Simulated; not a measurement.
# C₂H₅BOS (SMILES C=CSBO): what the fields show

```json
{"atom": "C", "x (Å)": "-0.3653", "y (Å)": "-0.6971", "z (Å)": "-1.9063"}
{"atom": "C", "x (Å)": "-0.4008", "y (Å)": "-0.3115", "z (Å)": "-0.6434"}
{"atom": "S", "x (Å)": "0.9478", "y (Å)": "-0.5539", "z (Å)": "0.4808"}
{"atom": "B", "x (Å)": "0.3352", "y (Å)": "0.1837", "z (Å)": "2.0330"}
{"atom": "O", "x (Å)": "1.0944", "y (Å)": "0.1921", "z (Å)": "3.1380"}
{"atom": "H", "x (Å)": "-1.2164", "y (Å)": "-0.5261", "z (Å)": "-2.5527"}
{"atom": "H", "x (Å)": "0.4975", "y (Å)": "-1.1883", "z (Å)": "-2.3390"}
{"atom": "H", "x (Å)": "-1.2744", "y (Å)": "0.1779", "z (Å)": "-0.2318"}
{"atom": "H", "x (Å)": "-0.7568", "y (Å)": "0.6686", "z (Å)": "2.0796"}
{"atom": "H", "x (Å)": "1.9525", "y (Å)": "-0.1980", "z (Å)": "3.0712"}
```

These are results of RHF/def2-SVP, not measurements.

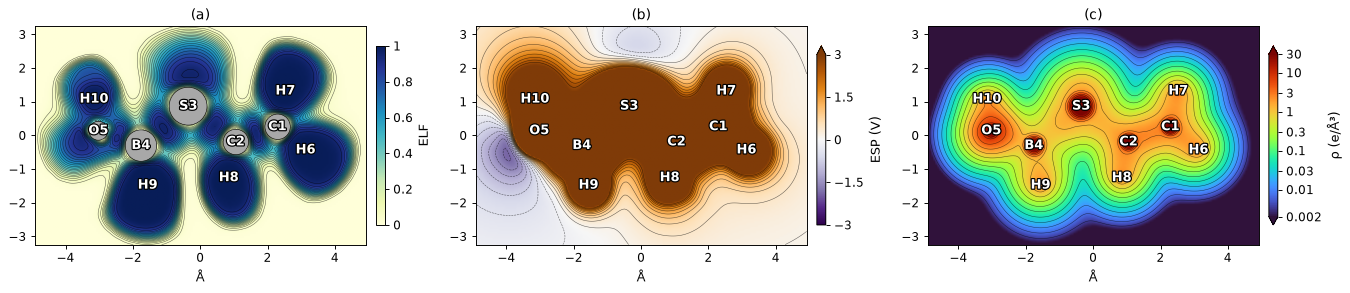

Figure 1. (a) electron localisation function; (b) electrostatic potential; (c) electron density on the molecular plane. Grey discs cover the atomic cores in the ELF map.

### What does the map show?

The plane passes through C, S, B, O and H nuclei.
C–C (1.32 Å): ρ is about 2.4 e/Å³ halfway; the ELF peaks at about 0.95 between the atoms (a multiple bond).
B–O (1.34 Å): ρ at the midpoint is about 2.2 e/Å³; the ELF peaks at about 0.90 between the atoms: a polar covalent bond.
C–S (1.77 Å): ρ at the midpoint is about 1.4 e/Å³; the ELF peaks at about 0.95 between the atoms (localised, covalent bonding).
B–S (1.82 Å): ρ is about 1.2 e/Å³ halfway; the ELF peaks at about 0.95 between the atoms (localised, covalent bonding).
O–H (0.94 Å): ρ at the midpoint is about 3.9 e/Å³; the ELF climbs to about 1 towards the hydrogen, as it does in any bond to H; an ordinary covalent bond to hydrogen.
The ELF also peaks beside O5 and S3, away from the bonds: lone-pair regions.
In this plane, outside the dense part of the molecule, the potential is most negative (−1.9 V) near O5.

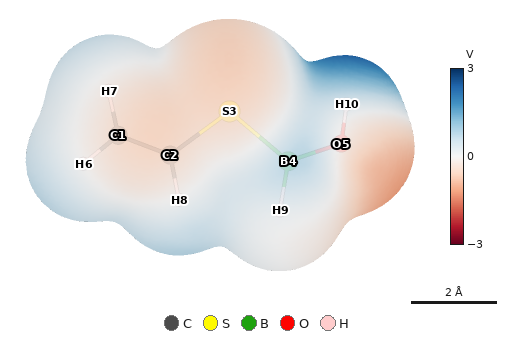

Figure 2. The molecular electrostatic potential painted on the density surface at 0.001 e/bohr³, seen across its widest extent; red is negative and blue positive.

### Where is the surface potential most negative and most positive?

The most negative region (about −1.2 V) lies over O5, the most positive (about +2.4 V) over H10. O5 is a likely acceptor of a hydrogen bond.

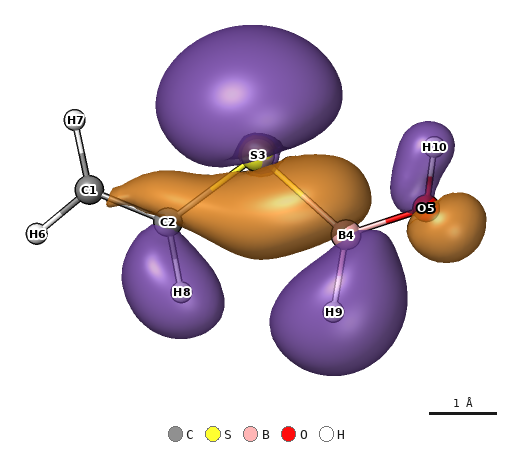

Figure 3. The HOMO−1 at ±0.08 Å⁻³ᐟ² (orange and purple are the two phases), seen at a tilt.

### Where does this orbital lie, and at what energy?

By Hirshfeld shares it lies mainly on S3 (about 60 %), B4 (about 15 %), H9 (about 10 %) and C2 (about 5 %); it is symmetric in the molecular plane (an in-plane orbital: σ, lone-pair or in-plane π type). Its energy is −11.69 eV.

Timing: the run behind this (10 atoms in its input) took 2.1 min on one thread of Intel Xeon at 2.7 GHz, with a peak memory of 0.2 GiB. Command: `dft run input.yaml --threads 1 --pin off --max-ram 2048MiB --backend cpu --events-out ev --progress --plain --runs-dir out`. The host was shared, and the program was a development build.
